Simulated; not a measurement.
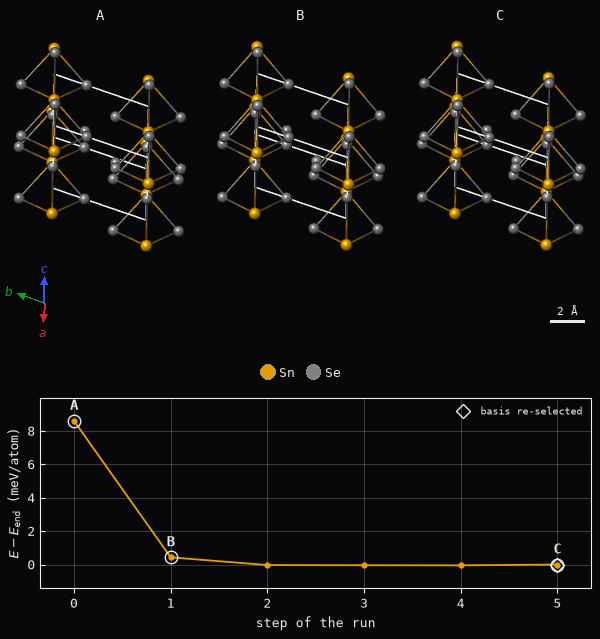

Frames of a relaxation of a crystal of SnSe5 (a generated structure, set up in P-62m), marked on the history of the run. Style: ball-and-stick. Shown: the cell of the calculation, from a free direction.

Level of theory: DFT PBE, scalar-relativistic, plane waves, PAW. Settings: plane-wave cutoff 420 eV; k-point mesh 6 × 6 × 10; occupations gaussian; smearing width 0.1 eV; no spin polarisation; cell and atoms relaxed; force threshold 0.01 eV/Å; at most 80 steps.

Q: Describe the path.

A: The largest moves relative to the cell, 0.046 Å, are those of Se atoms. Sn stays in place. The volume changes by −2.5 %, with a = b 6.672 → 6.472 Å (−3.0 %), c 3.778 → 3.914 Å (+3.6 %). Near-neighbour distances that change, for instance: Se–Sn 2.965 → 2.992 Å. Among the angles between lasting bonds that change: Sn–Se–Sn 79.2° → 81.7°, Se–Sn–Se 79.2° → 81.7°. The space group stays P-62m (No. 189). The energy falls by 8.6 meV per atom in 4 accepted moves (5 points after the start). Largest force component: 0.045 eV/Å at the start, 0.00015 eV/Å at the end. Pressure: −0.47 GPa at the start and 0.00 GPa at the end. At 1 point the geometry stayed and the basis and grid were re-selected for the new cell (energy shift of less than 0.05 meV per atom at most each time). Energy changes below include the shifts from bases selected anew. From step 0 to 1: Se atoms move most (0.02 Å), volume −2.6 %, energy −8.2 meV per atom. From step 1 to 5: Se atoms move most (0.03 Å), volume +0.1 %, energy −0.4 meV per atom.

```tsv
step	E − E(0), meV/atom	largest force component, eV/Å	pressure, GPa	volume, Å³/atom	note
0	0.00	0.0454	-0.47	24.272	
1	-8.17	0.0659	0.06	23.640	
2	-8.63	0.0106	0.09	23.640	
3	-8.65	0.0008	-0.05	23.687	
4	-8.65	0.0001	0.00	23.667	
5	-8.60	0.0001	0.00	23.667	same geometry, new basis
```

Limits of the set-up: without a dispersion correction the spacing of layers or molecules that only dispersion holds together is unreliable.

A run of the PBE cell relaxation behind this (6 atoms in its input) took 2.1 min of wall time on one thread of Intel Xeon Platinum 8488C (Sapphire Rapids), with a peak memory of 0.61 GiB. Launch command: `dft run input.yaml --threads 1 --pin off --max-ram 2560MiB --backend cpu --events-out ev --progress --plain --runs-dir out`. The host was shared with other jobs. The program was a development build.
